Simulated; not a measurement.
**LiPd2N3: one candidate of a structure search**

Aim: relax a trial structure of LiPd2N3 and see where it ends.

Method: DFT PBE, scalar-relativistic, plane waves, PAW.

## 1. The starting structure

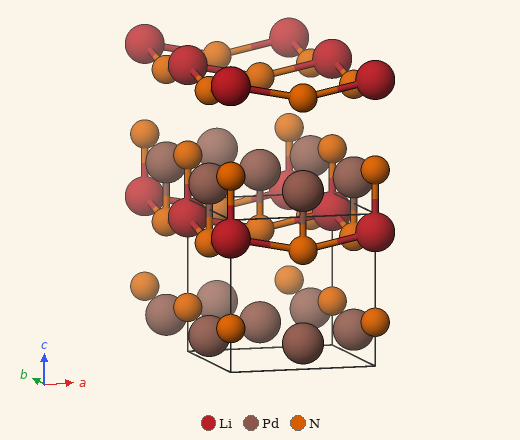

Start, viewed slightly off an axis; lithium red, palladium brown, nitrogen orange. 1×2×2 cells are drawn. Atoms on the faces are drawn again on the opposite ones.

Structure file:

```
CELL_PARAMETERS angstrom
4.16429 0.00000 0.00000
0.00000 4.16429 0.00000
0.00000 0.00000 4.25447
ATOMIC_POSITIONS crystal
Li 0.00000 0.00000 0.87895
Pd 0.50000 0.00000 0.16978
Pd 0.00000 0.50000 0.16978
N 0.00000 0.00000 0.28748
N 0.50000 0.00000 0.78105
N 0.00000 0.50000 0.78105
```

The cell is invented: random cell by space group and Wyckoff sites (P4mm, No. 99). Its size is a rough estimate.

## 2. Probe: one point on a coarse mesh

The input, input.yaml:

```yaml
crystal:
  lattice:
    - [4.16428786, 0.0, 0.0]
    - [0.0, 4.16428786, 0.0]
    - [0.0, 0.0, 4.254468]
  atoms:
    - { symbol: Li, position: [0.0, 0.0, 0.87894911] }
    - { symbol: Pd, position: [0.5, 0.0, 0.16977518] }
    - { symbol: Pd, position: [0.0, 0.5, 0.16977518] }
    - { symbol: "N", position: [0.0, 0.0, 0.28747579] }
    - { symbol: "N", position: [0.5, 0.0, 0.78105013] }
    - { symbol: "N", position: [0.0, 0.5, 0.78105013] }
basis:
  ecutwfc: 420
kpoints:
  mp_grid: { grid: [4, 4, 4] }
hamiltonian:
  xc: pbe
scf:
  occupations: { method: gaussian, width: 0.1 }
  lower_state_search: "off"
output:
  forces: true
  stress: true
  eigenvalues: true
```

On the command line:

```sh
$ dft run input.yaml --threads 1 --pin off --max-ram 2560MiB --backend cpu --events-out ev --progress --plain --runs-dir out
```

Log, cut to the lines that bear on the results:

```text
Warning: RAYON_NUM_THREADS=1 ignored (pool sized by the plan → 1); use --threads N
[...]
Pseudopotentials: kind: paw
Pseudopotential: Li, paw, valence charge 3, recommended cutoff 420 eV (normal), Li.paw
Pseudopotential: Pd, paw, valence charge 18, recommended cutoff 420 eV (normal), Pd.paw
Pseudopotential: N, paw, valence charge 5, recommended cutoff 420 eV (normal), N.paw
Functional definition: PBE
[...]
Crystal: 6 atoms, lattice volume = 73.778 Å³
Basis set: ecut = 420 eV, 1391 PW (Γ), exchange–correlation on 60×60×60 points (8 copies of the dense FFT grid, shifted against one another)
Bands: 33, of which v1, the nominal top of the filled ones, is band 27 counted from 1 (26 counted from 0)
Symmetry: 8 space group operations
[...]
SCF converged after 8 iterations
Free energy (F): -15293.494945 eV
[...]
E sigma→0 (E₀):  -15293.483777 eV
Entropy (-TS):   -0.022335 eV (-3.722 meV/atom)
Fermi energy:    10.336966 eV
[...]
--- Forces (eV/Å), atoms counted from 1 ---
  atom   1  Li     0.00000000     0.00000000    -3.59391021
  atom   2  Pd     0.00000000     0.00000000     7.45060565
  atom   3  Pd     0.00000000     0.00000000     7.45060565
  atom   4  N     -0.00000000     0.00000000     0.93150001
  atom   5  N     -0.00000000     0.00000000    -6.11938745
  atom   6  N      0.00000000     0.00000000    -6.11938745
[...]
--- Stress (GPa, compression-positive) ---
        4.682939       0.000000       0.000000
        0.000000       4.682939       0.000000
       -0.000000       0.000000      44.320900
  P = ⅓ Tr σ = 17.8956 GPa (178.956 kbar)
--- Band table (eV; the first three rows and the last of 18) ---
[...]
```

Wall time 3 s (1 thread of Intel Xeon Platinum 8223CL at 3.00GHz (Skylake/Cascade Lake), shared host); peak memory 0.37 GiB.

Read-out: pressure 17.9 GPa, largest force 7.45 eV/Å, gap on this mesh none (metal). A cheap, loose relaxation comes first.

## 3. Spin check on a coarse mesh

Changes to input.yaml since step 2:

```diff
@@ -7,4 +7,4 @@
     - { symbol: Li, position: [0.0, 0.0, 0.87894911] }
-    - { symbol: Pd, position: [0.5, 0.0, 0.16977518] }
-    - { symbol: Pd, position: [0.0, 0.5, 0.16977518] }
+    - { symbol: Pd, position: [0.5, 0.0, 0.16977518], spin: 1.0 }
+    - { symbol: Pd, position: [0.0, 0.5, 0.16977518], spin: 1.0 }
     - { symbol: "N", position: [0.0, 0.0, 0.28747579] }
@@ -25 +25,4 @@
   eigenvalues: true
+  populations: true
+magnetization:
+  spin_polarized: true
```

On the command line:

```sh
$ dft run input.yaml --threads 1 --pin off --max-ram 2560MiB --backend cpu --events-out ev --progress --plain --runs-dir out
```

Log, cut to the lines that bear on the results:

```text
[...]
SCF converged after 23 iterations
Magnetization: 1.0253 μB (27.5126 up, 26.4874 down)
Absolute magnetization: 1.0591 μB (∫|ρ↑−ρ↓|, with the PAW one-centre terms)
Spin contamination: 0.0184 ħ² per cell (⟨S²⟩ above its minimum at these occupations)
[...]
        0.000000       0.000000      44.583871
  P = ⅓ Tr σ = 18.4943 GPa (184.943 kbar)
--- Band table (eV; the first three rows and the last of 36) ---
[...]
--- Löwdin populations: 6 sites ---
  site symbol       q [e]    m [muB]
     0     Li      2.5709    -0.0044
     1     Pd     16.6284     0.1082
     2     Pd     16.6284     0.1082
     3      N      6.1755     0.0218
     4      N      5.6937     0.3965
     5      N      5.6937     0.3965
  spilling = 0.011283 (of n_electrons = 54.000000)
```

Run time: 14 s. Hardware: 1 thread of Intel Xeon Platinum 8223CL at 3.00GHz (Skylake/Cascade Lake), shared host; peak memory 0.4 GiB.

Per atom:

| atom | moment in the atom's sphere (μB) | Löwdin electrons |
| --- | --- | --- |
| Li1 | 0.00 | 2.57 |
| Pd2 | 0.10 | 16.63 |
| Pd3 | 0.10 | 16.63 |
| N4 | 0.02 | 6.18 |
| N5 | 0.24 | 5.69 |
| N6 | 0.24 | 5.69 |

The Löwdin counts miss 0.61 of the 54 electrons, which the atomic orbitals do not span, so they are no charges.

The same cell is solved with trial moments on Pd. The largest site moment that stays is 0.24 μB and the cell's total 1.03 μB. The workflow keeps spin only above 0.25 μB on a site, so the next run goes without spin, although a moment survived, so a magnetic state may lie a little lower.

[end of part 1 of 4]
